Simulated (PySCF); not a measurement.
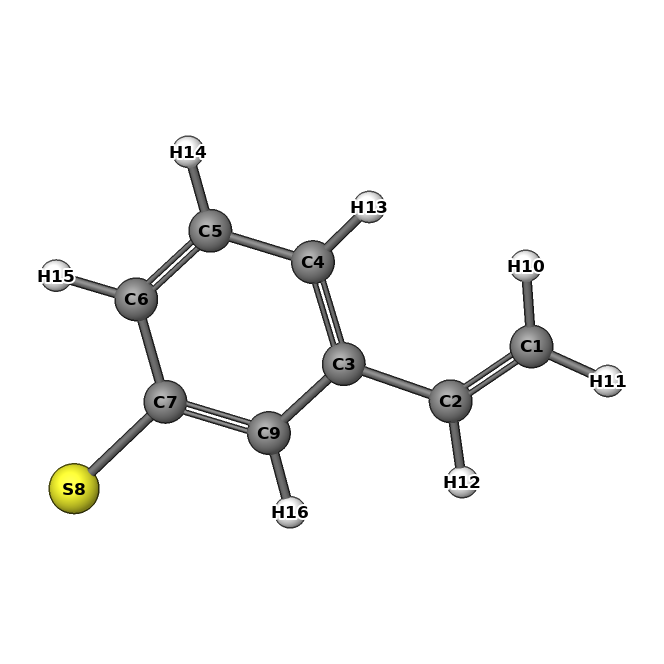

The questions are on Mulliken spin populations. The species is neutral and a spin doublet. The computed structure is the end point of a GFN2-xTB optimisation. No frequency run is at hand to confirm it as a minimum. Level of theory: UKS B3LYP, pcH-1 on C H S, non-relativistic (PySCF 2.14.0).

**Which atom carries the largest spin population?**

S8 (0.76 e).

**Which atom has the lowest spin population?**

C3, C5, C7 (−0.09 e); a negative value comes from spin polarisation.

Give the Mulliken spin populations atom by atom.

```
atom  value (e)
  C1      −0.04
  C2       0.03
  C3      −0.09
  C4       0.21
  C5      −0.09
  C6       0.18
  C7      −0.09
  S8       0.76
  C9       0.15
 H10       0.00
 H11       0.00
 H12       0.00
 H13      −0.01
 H14       0.00
 H15      −0.01
 H16      −0.01
```

The run warned: orbitally degenerate or nearly so: second-order g, spin-orbit hyperfine and D do not apply.

Mulliken values depend strongly on the basis set.

Run time: the PySCF run behind this (16 atoms in its input) took 1.8 min of wall time on one thread of Arm Neoverse V1, with a peak memory of 0.97 GiB. The host was shared, so the time is rough.
